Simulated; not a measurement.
Molecular dynamics of CH$_{7}$BClN (part 1 of 4)

CH$_{7}$BClN, computed with RKS PBE-D4/6-31G*.

It belongs to a series of runs on one base structure; here: dynamics from the highest image of the converged band.

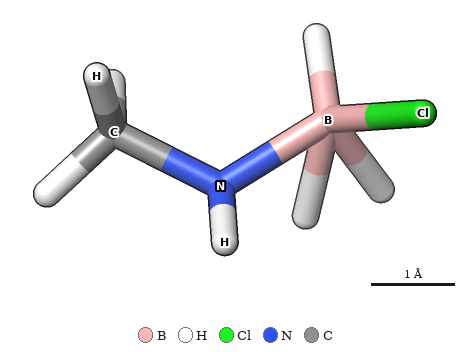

Fig. 1: The starting structure (stick view, seen at a tilt).

Key numbers:

- outcome: finished
- mean temperature over the second half: 1391 K
- trajectory: 200 steps, 100 fs
- ensemble: nve
- temperature in the input: 300.0 K
- time step: 0.5 fs
- potential energy (last step): −15830.5228 eV
- mean-field energy (last step): −15830.3742 eV
- largest force (length of the vector) (last step): 1.749 eV/Å
- hardware: 1 thread of Arm Neoverse V1, 24 GiB of memory available, shared host
- wall time: 8.2 min
- peak memory: 0.13 GiB

Notes:

So short a trajectory is not equilibrated.

The input:
```yaml
crystal:
  periodic: [false, false, false]
  atoms:
    - { symbol: B, position_ang: [-0.175134, -0.274293, 0.335564] }
    - { symbol: H, position_ang: [-1.26144, 0.461675, 0.842934] }
    - { symbol: H, position_ang: [0.760394, 0.312112, 0.815784] }
    - { symbol: Cl, position_ang: [-0.373454, -0.19041, -1.477151] }
    - { symbol: "N", position_ang: [-0.473978, -1.625908, 1.022703] }
    - { symbol: H, position_ang: [-1.064009, -2.245488, 0.461158] }
    - { symbol: C, position_ang: [0.573771, -2.330164, 1.761344] }
    - { symbol: H, position_ang: [0.142293, -3.150507, 2.359301] }
    - { symbol: H, position_ang: [1.35004, -2.749191, 1.090983] }
    - { symbol: H, position_ang: [1.06404, -1.625594, 2.450429] }
    - { symbol: H, position_ang: [-1.237523, -0.423034, 1.266251] }
basis:
  gaussian: { orbitals: "6-31G*" }
hamiltonian:
  xc: pbe
  dispersion: d4
md:
  timestep: 0.5
  n_steps: 200
  ensemble: nve
  temperature: 300.0
  initial_velocities: maxwell_boltzmann
  seed: 9734
```

Command:
```bash
dft run input.yaml --threads 1 --pin off --max-ram 2048MiB --backend cpu --events-out ev --progress --plain --runs-dir out
```

The program's output:
```
Engine: dft, aarch64-unknown-linux-gnu
Functional definition: PBE
  parameter kappa = 0.804
  parameter beta = 0.06672455060314922
  exchange = pbe_x(kappa = kappa, mu = beta*pi^2/3)
  correlation = pbe_c(beta = beta)
1035 factors; their error is unknown
mean field evaluation 1: about -15822.5779 eV, gradient 5.5e1 eV
mean field evaluation 2: about -15802.7771 eV, gradient 1.0e2 eV
mean field evaluation 4: about -15829.3284 eV, gradient 5.6e0 eV
mean field evaluation 8: about -15829.3344 eV, gradient 3.1e-1 eV
mean field evaluation 16: about -15829.3345 eV, gradient 1.3e-5 eV
mean field -15829.33454357 eV, -581.7173149678 hartree, gradient 1.3e-5 eV, S^2 0.000000; 0 other end points of the search recorded, 0 dependent functions left out
the calculation of the forces begins
reference -15829.33456900 eV, -581.7173159025 hartree; 21, 21 occupied and 57, 57 virtual orbitals, 1035 factors
md step     0: t =     0.00 fs  T =   300.0 K  F+E_penalty+E_count = -15829.52431246 eV  E_kin = 0.349002 eV  conserved = -15829.17531046 eV  (27 SCF iters)
these checks for a lower state are left out or cut short: starts, cluster_reference, orbital_swaps, neighbouring_geometries, increment
1035 factors; their error is unknown
mean field -15829.32018261 eV, -581.7167872125 hartree, gradient 7.9e-6 eV, S^2 0.000000; 0 other end points of the search recorded, 0 dependent functions left out
the calculation of the forces begins
reference -15829.32020809 eV, -581.7167881487 hartree; 21, 21 occupied and 57, 57 virtual orbitals, 1035 factors
md step     1: t =     0.50 fs  T =   288.1 K  F+E_penalty+E_count = -15829.51016793 eV  E_kin = 0.335152 eV  conserved = -15829.17501593 eV  (29 SCF iters, 3 dispersion substeps)
[... from here on the SCF iterations and repeated set-up lines of each step are left out, up to the last step ...]
md step     2: t =     1.00 fs  T =   255.8 K  F+E_penalty+E_count = -15829.47192200 eV  E_kin = 0.297583 eV  conserved = -15829.17433919 eV  (29 SCF iters, 3 dispersion substeps)
md step     3: t =     1.50 fs  T =   212.0 K  F+E_penalty+E_count = -15829.42012060 eV  E_kin = 0.246649 eV  conserved = -15829.17347208 eV  (29 SCF iters, 3 dispersion substeps)
md step     4: t =     2.00 fs  T =   168.2 K  F+E_penalty+E_count = -15829.36835758 eV  E_kin = 0.195702 eV  conserved = -15829.17265538 eV  (29 SCF iters, 3 dispersion substeps)
md step     5: t =     2.50 fs  T =   135.2 K  F+E_penalty+E_count = -15829.32944590 eV  E_kin = 0.157325 eV  conserved = -15829.17212078 eV  (29 SCF iters, 3 dispersion substeps)
md step     6: t =     3.00 fs  T =   120.2 K  F+E_penalty+E_count = -15829.31178653 eV  E_kin = 0.139777 eV  conserved = -15829.17200942 eV  (30 SCF iters, 3 dispersion substeps)
md step     7: t =     3.50 fs  T =   124.5 K  F+E_penalty+E_count = -15829.31716948 eV  E_kin = 0.144854 eV  conserved = -15829.17231531 eV  (31 SCF iters, 3 dispersion substeps)
md step     8: t =     4.00 fs  T =   144.4 K  F+E_penalty+E_count = -15829.34083809 eV  E_kin = 0.167940 eV  conserved = -15829.17289839 eV  (30 SCF iters, 3 dispersion substeps)
md step     9: t =     4.50 fs  T =   172.0 K  F+E_penalty+E_count = -15829.37362168 eV  E_kin = 0.200063 eV  conserved = -15829.17355883 eV  (30 SCF iters, 3 dispersion substeps)
md step    10: t =     5.00 fs  T =   198.5 K  F+E_penalty+E_count = -15829.40504655 eV  E_kin = 0.230930 eV  conserved = -15829.17411654 eV  (29 SCF iters, 3 dispersion substeps)
md step    11: t =     5.50 fs  T =   216.4 K  F+E_penalty+E_count = -15829.42622983 eV  E_kin = 0.251782 eV  conserved = -15829.17444753 eV  (29 SCF iters, 3 dispersion substeps)
md step    12: t =     6.00 fs  T =   221.3 K  F+E_penalty+E_count = -15829.43196054 eV  E_kin = 0.257484 eV  conserved = -15829.17447699 eV  (29 SCF iters, 3 dispersion substeps)
md step    13: t =     6.50 fs  T =   213.0 K  F+E_penalty+E_count = -15829.42200170 eV  E_kin = 0.247833 eV  conserved = -15829.17416842 eV  (29 SCF iters, 3 dispersion substeps)
md step    14: t =     7.00 fs  T =   196.1 K  F+E_penalty+E_count = -15829.40168923 eV  E_kin = 0.228132 eV  conserved = -15829.17355688 eV  (29 SCF iters, 3 dispersion substeps)
md step    15: t =     7.50 fs  T =   179.2 K  F+E_penalty+E_count = -15829.38124948 eV  E_kin = 0.208433 eV  conserved = -15829.17281600 eV  (29 SCF iters, 3 dispersion substeps)
md step    16: t =     8.00 fs  T =   172.4 K  F+E_penalty+E_count = -15829.37279389 eV  E_kin = 0.200529 eV  conserved = -15829.17226456 eV  (29 SCF iters, 3 dispersion substeps)
md step    17: t =     8.50 fs  T =   183.1 K  F+E_penalty+E_count = -15829.38523106 eV  E_kin = 0.213018 eV  conserved = -15829.17221301 eV  (29 SCF iters, 3 dispersion substeps)
md step    18: t =     9.00 fs  T =   212.4 K  F+E_penalty+E_count = -15829.41979157 eV  E_kin = 0.247067 eV  conserved = -15829.17272451 eV  (27 SCF iters, 3 dispersion substeps)
md step    19: t =     9.50 fs  T =   254.3 K  F+E_penalty+E_count = -15829.46938075 eV  E_kin = 0.295870 eV  conserved = -15829.17351075 eV  (28 SCF iters, 3 dispersion substeps)
md step    20: t =    10.00 fs  T =   299.8 K  F+E_penalty+E_count = -15829.52287205 eV  E_kin = 0.348765 eV  conserved = -15829.17410665 eV  (28 SCF iters, 3 dispersion substeps)
md step    21: t =    10.50 fs  T =   341.8 K  F+E_penalty+E_count = -15829.57180871 eV  E_kin = 0.397583 eV  conserved = -15829.17422554 eV  (27 SCF iters, 3 dispersion substeps)
md step    22: t =    11.00 fs  T =   378.6 K  F+E_penalty+E_count = -15829.61447162 eV  E_kin = 0.440478 eV  conserved = -15829.17399398 eV  (28 SCF iters, 3 dispersion substeps)
md step    23: t =    11.50 fs  T =   412.8 K  F+E_penalty+E_count = -15829.65404100 eV  E_kin = 0.480235 eV  conserved = -15829.17380577 eV  (28 SCF iters, 3 dispersion substeps)
md step    24: t =    12.00 fs  T =   446.3 K  F+E_penalty+E_count = -15829.69306031 eV  E_kin = 0.519176 eV  conserved = -15829.17388413 eV  (28 SCF iters, 3 dispersion substeps)
md step    25: t =    12.50 fs  T =   478.1 K  F+E_penalty+E_count = -15829.73030468 eV  E_kin = 0.556240 eV  conserved = -15829.17406505 eV  (28 SCF iters, 3 dispersion substeps)
md step    26: t =    13.00 fs  T =   506.3 K  F+E_penalty+E_count = -15829.76304244 eV  E_kin = 0.588985 eV  conserved = -15829.17405792 eV  (28 SCF iters, 3 dispersion substeps)
md step    27: t =    13.50 fs  T =   530.8 K  F+E_penalty+E_count = -15829.79122254 eV  E_kin = 0.617447 eV  conserved = -15829.17377520 eV  (28 SCF iters, 3 dispersion substeps)
md step    28: t =    14.00 fs  T =   554.9 K  F+E_penalty+E_count = -15829.81893109 eV  E_kin = 0.645572 eV  conserved = -15829.17335885 eV  (28 SCF iters, 3 dispersion substeps)
md step    29: t =    14.50 fs  T =   584.0 K  F+E_penalty+E_count = -15829.85239754 eV  E_kin = 0.679379 eV  conserved = -15829.17301860 eV  (28 SCF iters, 3 dispersion substeps)
md step    30: t =    15.00 fs  T =   622.2 K  F+E_penalty+E_count = -15829.89667215 eV  E_kin = 0.723773 eV  conserved = -15829.17289907 eV  (28 SCF iters, 3 dispersion substeps)
md step    31: t =    15.50 fs  T =   670.6 K  F+E_penalty+E_count = -15829.95321646 eV  E_kin = 0.780169 eV  conserved = -15829.17304784 eV  (28 SCF iters, 3 dispersion substeps)
md step    32: t =    16.00 fs  T =   727.1 K  F+E_penalty+E_count = -15830.01934700 eV  E_kin = 0.845893 eV  conserved = -15829.17345370 eV  (28 SCF iters, 3 dispersion substeps)
md step    33: t =    16.50 fs  T =   786.3 K  F+E_penalty+E_count = -15830.08880603 eV  E_kin = 0.914721 eV  conserved = -15829.17408547 eV  (28 SCF iters, 3 dispersion substeps)
md step    34: t =    17.00 fs  T =   840.3 K  F+E_penalty+E_count = -15830.15236091 eV  E_kin = 0.977501 eV  conserved = -15829.17485973 eV  (29 SCF iters, 3 dispersion substeps)
md step    35: t =    17.50 fs  T =   879.6 K  F+E_penalty+E_count = -15830.19884885 eV  E_kin = 1.023311 eV  conserved = -15829.17553830 eV  (29 SCF iters, 3 dispersion substeps)
md step    36: t =    18.00 fs  T =   896.8 K  F+E_penalty+E_count = -15830.21894137 eV  E_kin = 1.043239 eV  conserved = -15829.17570234 eV  (29 SCF iters, 3 dispersion substeps)
md step    37: t =    18.50 fs  T =   891.3 K  F+E_penalty+E_count = -15830.21178883 eV  E_kin = 1.036840 eV  conserved = -15829.17494869 eV  (29 SCF iters, 3 dispersion substeps)
md step    38: t =    19.00 fs  T =   874.5 K  F+E_penalty+E_count = -15830.19067227 eV  E_kin = 1.017315 eV  conserved = -15829.17335717 eV  (28 SCF iters, 3 dispersion substeps)
md step    39: t =    19.50 fs  T =   867.2 K  F+E_penalty+E_count = -15830.18070146 eV  E_kin = 1.008795 eV  conserved = -15829.17190665 eV  (29 SCF iters, 3 dispersion substeps)
md step    40: t =    20.00 fs  T =   887.0 K  F+E_penalty+E_count = -15830.20372258 eV  E_kin = 1.031846 eV  conserved = -15829.17187702 eV  (28 SCF iters, 3 dispersion substeps)
md step    41: t =    20.50 fs  T =   934.1 K  F+E_penalty+E_count = -15830.26004429 eV  E_kin = 1.086680 eV  conserved = -15829.17336387 eV  (30 SCF iters, 3 dispersion substeps)
md step    42: t =    21.00 fs  T =   990.4 K  F+E_penalty+E_count = -15830.32724726 eV  E_kin = 1.152163 eV  conserved = -15829.17508428 eV  (30 SCF iters, 3 dispersion substeps)
md step    43: t =    21.50 fs  T =  1033.8 K  F+E_penalty+E_count = -15830.37852293 eV  E_kin = 1.202652 eV  conserved = -15829.17587095 eV  (30 SCF iters, 3 dispersion substeps)
md step    44: t =    22.00 fs  T =  1052.8 K  F+E_penalty+E_count = -15830.40035523 eV  E_kin = 1.224791 eV  conserved = -15829.17556462 eV  (29 SCF iters, 3 dispersion substeps)
md step    45: t =    22.50 fs  T =  1049.9 K  F+E_penalty+E_count = -15830.39606649 eV  E_kin = 1.221434 eV  conserved = -15829.17463200 eV  (29 SCF iters, 3 dispersion substeps)
md step    46: t =    23.00 fs  T =  1036.4 K  F+E_penalty+E_count = -15830.37931462 eV  E_kin = 1.205725 eV  conserved = -15829.17358930 eV  (28 SCF iters, 3 dispersion substeps)
md step    47: t =    23.50 fs  T =  1025.6 K  F+E_penalty+E_count = -15830.36593492 eV  E_kin = 1.193158 eV  conserved = -15829.17277720 eV  (29 SCF iters, 3 dispersion substeps)
md step    48: t =    24.00 fs  T =  1028.1 K  F+E_penalty+E_count = -15830.36837154 eV  E_kin = 1.195977 eV  conserved = -15829.17239449 eV  (31 SCF iters, 3 dispersion substeps)
md step    49: t =    24.50 fs  T =  1048.7 K  F+E_penalty+E_count = -15830.39259765 eV  E_kin = 1.220022 eV  conserved = -15829.17257572 eV  (31 SCF iters, 3 dispersion substeps)
md step    50: t =    25.00 fs  T =  1085.3 K  F+E_penalty+E_count = -15830.43594915 eV  E_kin = 1.262620 eV  conserved = -15829.17332938 eV  (31 SCF iters, 3 dispersion substeps)
md step    51: t =    25.50 fs  T =  1128.3 K  F+E_penalty+E_count = -15830.48696386 eV  E_kin = 1.312581 eV  conserved = -15829.17438245 eV  (31 SCF iters, 3 dispersion substeps)
md step    52: t =    26.00 fs  T =  1164.6 K  F+E_penalty+E_count = -15830.52995528 eV  E_kin = 1.354804 eV  conserved = -15829.17515102 eV  (30 SCF iters, 3 dispersion substeps)
md step    53: t =    26.50 fs  T =  1185.5 K  F+E_penalty+E_count = -15830.55416186 eV  E_kin = 1.379126 eV  conserved = -15829.17503576 eV  (29 SCF iters, 3 dispersion substeps)
md step    54: t =    27.00 fs  T =  1193.2 K  F+E_penalty+E_count = -15830.56223180 eV  E_kin = 1.388141 eV  conserved = -15829.17409057 eV  (29 SCF iters, 3 dispersion substeps)
md step    55: t =    27.50 fs  T =  1199.3 K  F+E_penalty+E_count = -15830.56851740 eV  E_kin = 1.395176 eV  conserved = -15829.17334157 eV  (29 SCF iters, 3 dispersion substeps)
md step    56: t =    28.00 fs  T =  1212.3 K  F+E_penalty+E_count = -15830.58404682 eV  E_kin = 1.410339 eV  conserved = -15829.17370753 eV  (30 SCF iters, 3 dispersion substeps)
md step    57: t =    28.50 fs  T =  1228.4 K  F+E_penalty+E_count = -15830.60378302 eV  E_kin = 1.429077 eV  conserved = -15829.17470605 eV  (28 SCF iters, 3 dispersion substeps)
md step    58: t =    29.00 fs  T =  1236.2 K  F+E_penalty+E_count = -15830.61327302 eV  E_kin = 1.438128 eV  conserved = -15829.17514487 eV  (30 SCF iters, 3 dispersion substeps)
md step    59: t =    29.50 fs  T =  1230.1 K  F+E_penalty+E_count = -15830.60560704 eV  E_kin = 1.431015 eV  conserved = -15829.17459169 eV  (30 SCF iters, 3 dispersion substeps)
md step    60: t =    30.00 fs  T =  1216.2 K  F+E_penalty+E_count = -15830.58837470 eV  E_kin = 1.414828 eV  conserved = -15829.17354693 eV  (30 SCF iters, 3 dispersion substeps)
md step    61: t =    30.50 fs  T =  1207.0 K  F+E_penalty+E_count = -15830.57688263 eV  E_kin = 1.404136 eV  conserved = -15829.17274676 eV  (31 SCF iters, 3 dispersion substeps)
md step    62: t =    31.00 fs  T =  1212.4 K  F+E_penalty+E_count = -15830.58308699 eV  E_kin = 1.410473 eV  conserved = -15829.17261394 eV  (31 SCF iters, 3 dispersion substeps)
md step    63: t =    31.50 fs  T =  1234.1 K  F+E_penalty+E_count = -15830.60884983 eV  E_kin = 1.435727 eV  conserved = -15829.17312238 eV  (31 SCF iters, 3 dispersion substeps)
md step    64: t =    32.00 fs  T =  1265.4 K  F+E_penalty+E_count = -15830.64612322 eV  E_kin = 1.472130 eV  conserved = -15829.17399329 eV  (31 SCF iters, 3 dispersion substeps)
md step    65: t =    32.50 fs  T =  1294.7 K  F+E_penalty+E_count = -15830.68113356 eV  E_kin = 1.506199 eV  conserved = -15829.17493463 eV  (31 SCF iters, 3 dispersion substeps)
md step    66: t =    33.00 fs  T =  1309.4 K  F+E_penalty+E_count = -15830.69892606 eV  E_kin = 1.523251 eV  conserved = -15829.17567483 eV  (30 SCF iters, 3 dispersion substeps)
md step    67: t =    33.50 fs  T =  1299.8 K  F+E_penalty+E_count = -15830.68798424 eV  E_kin = 1.512115 eV  conserved = -15829.17586916 eV  (30 SCF iters, 3 dispersion substeps)
md step    68: t =    34.00 fs  T =  1264.4 K  F+E_penalty+E_count = -15830.64604014 eV  E_kin = 1.470914 eV  conserved = -15829.17512570 eV  (29 SCF iters, 3 dispersion substeps)
md step    69: t =    34.50 fs  T =  1214.0 K  F+E_penalty+E_count = -15830.58577446 eV  E_kin = 1.412352 eV  conserved = -15829.17342256 eV  (30 SCF iters, 3 dispersion substeps)
md step    70: t =    35.00 fs  T =  1171.0 K  F+E_penalty+E_count = -15830.53397351 eV  E_kin = 1.362312 eV  conserved = -15829.17166183 eV  (30 SCF iters, 3 dispersion substeps)
md step    71: t =    35.50 fs  T =  1157.2 K  F+E_penalty+E_count = -15830.51735797 eV  E_kin = 1.346166 eV  conserved = -15829.17119223 eV  (31 SCF iters, 3 dispersion substeps)
md step    72: t =    36.00 fs  T =  1178.4 K  F+E_penalty+E_count = -15830.54315841 eV  E_kin = 1.370894 eV  conserved = -15829.17226394 eV  (31 SCF iters, 3 dispersion substeps)
md step    73: t =    36.50 fs  T =  1222.1 K  F+E_penalty+E_count = -15830.59547377 eV  E_kin = 1.421702 eV  conserved = -15829.17377139 eV  (30 SCF iters, 3 dispersion substeps)
md step    74: t =    37.00 fs  T =  1268.9 K  F+E_penalty+E_count = -15830.65084182 eV  E_kin = 1.476138 eV  conserved = -15829.17470371 eV  (29 SCF iters, 3 dispersion substeps)
md step    75: t =    37.50 fs  T =  1305.4 K  F+E_penalty+E_count = -15830.69360509 eV  E_kin = 1.518679 eV  conserved = -15829.17492631 eV  (29 SCF iters, 3 dispersion substeps)
md step    76: t =    38.00 fs  T =  1327.5 K  F+E_penalty+E_count = -15830.71909049 eV  E_kin = 1.544331 eV  conserved = -15829.17475993 eV  (27 SCF iters, 3 dispersion substeps)
md step    77: t =    38.50 fs  T =  1336.5 K  F+E_penalty+E_count = -15830.72933061 eV  E_kin = 1.554851 eV  conserved = -15829.17447942 eV  (29 SCF iters, 3 dispersion substeps)
md step    78: t =    39.00 fs  T =  1336.3 K  F+E_penalty+E_count = -15830.72871395 eV  E_kin = 1.554530 eV  conserved = -15829.17418365 eV  (29 SCF iters, 3 dispersion substeps)
md step    79: t =    39.50 fs  T =  1330.9 K  F+E_penalty+E_count = -15830.72215060 eV  E_kin = 1.548267 eV  conserved = -15829.17388346 eV  (29 SCF iters, 3 dispersion substeps)
md step    80: t =    40.00 fs  T =  1324.7 K  F+E_penalty+E_count = -15830.71468654 eV  E_kin = 1.541065 eV  conserved = -15829.17362139 eV  (29 SCF iters, 3 dispersion substeps)
md step    81: t =    40.50 fs  T =  1321.3 K  F+E_penalty+E_count = -15830.71066198 eV  E_kin = 1.537164 eV  conserved = -15829.17349749 eV  (29 SCF iters, 3 dispersion substeps)
md step    82: t =    41.00 fs  T =  1322.7 K  F+E_penalty+E_count = -15830.71225070 eV  E_kin = 1.538696 eV  conserved = -15829.17355474 eV  (29 SCF iters, 3 dispersion substeps)
md step    83: t =    41.50 fs  T =  1328.6 K  F+E_penalty+E_count = -15830.71922113 eV  E_kin = 1.545601 eV  conserved = -15829.17361974 eV  (29 SCF iters, 3 dispersion substeps)
md step    84: t =    42.00 fs  T =  1339.5 K  F+E_penalty+E_count = -15830.73173148 eV  E_kin = 1.558331 eV  conserved = -15829.17340032 eV  (29 SCF iters, 3 dispersion substeps)
md step    85: t =    42.50 fs  T =  1359.0 K  F+E_penalty+E_count = -15830.75400188 eV  E_kin = 1.580962 eV  conserved = -15829.17303977 eV  (29 SCF iters, 3 dispersion substeps)
md step    86: t =    43.00 fs  T =  1390.8 K  F+E_penalty+E_count = -15830.79126680 eV  E_kin = 1.617939 eV  conserved = -15829.17332794 eV  (29 SCF iters, 3 dispersion substeps)
md step    87: t =    43.50 fs  T =  1430.2 K  F+E_penalty+E_count = -15830.83848001 eV  E_kin = 1.663854 eV  conserved = -15829.17462592 eV  (29 SCF iters, 3 dispersion substeps)
md step    88: t =    44.00 fs  T =  1461.1 K  F+E_penalty+E_count = -15830.87579408 eV  E_kin = 1.699767 eV  conserved = -15829.17602736 eV  (30 SCF iters, 3 dispersion substeps)
md step    89: t =    44.50 fs  T =  1465.7 K  F+E_penalty+E_count = -15830.88154955 eV  E_kin = 1.705138 eV  conserved = -15829.17641140 eV  (29 SCF iters, 3 dispersion substeps)
md step    90: t =    45.00 fs  T =  1438.2 K  F+E_penalty+E_count = -15830.84877606 eV  E_kin = 1.673167 eV  conserved = -15829.17560893 eV  (29 SCF iters, 3 dispersion substeps)
md step    91: t =    45.50 fs  T =  1387.8 K  F+E_penalty+E_count = -15830.78865478 eV  E_kin = 1.614462 eV  conserved = -15829.17419309 eV  (29 SCF iters, 3 dispersion substeps)
md step    92: t =    46.00 fs  T =  1332.1 K  F+E_penalty+E_count = -15830.72251781 eV  E_kin = 1.549705 eV  conserved = -15829.17281254 eV  (29 SCF iters, 3 dispersion substeps)
md step    93: t =    46.50 fs  T =  1289.3 K  F+E_penalty+E_count = -15830.67176888 eV  E_kin = 1.499877 eV  conserved = -15829.17189147 eV  (30 SCF iters, 3 dispersion substeps)
md step    94: t =    47.00 fs  T =  1271.5 K  F+E_penalty+E_count = -15830.65085045 eV  E_kin = 1.479215 eV  conserved = -15829.17163513 eV  (29 SCF iters, 3 dispersion substeps)
md step    95: t =    47.50 fs  T =  1282.2 K  F+E_penalty+E_count = -15830.66378062 eV  E_kin = 1.491692 eV  conserved = -15829.17208835 eV  (28 SCF iters, 3 dispersion substeps)
md step    96: t =    48.00 fs  T =  1315.4 K  F+E_penalty+E_count = -15830.70342693 eV  E_kin = 1.530293 eV  conserved = -15829.17313391 eV  (29 SCF iters, 3 dispersion substeps)
md step    97: t =    48.50 fs  T =  1357.4 K  F+E_penalty+E_count = -15830.75351289 eV  E_kin = 1.579077 eV  conserved = -15829.17443625 eV  (29 SCF iters, 3 dispersion substeps)
md step    98: t =    49.00 fs  T =  1391.5 K  F+E_penalty+E_count = -15830.79422339 eV  E_kin = 1.618802 eV  conserved = -15829.17542180 eV  (29 SCF iters, 3 dispersion substeps)
```
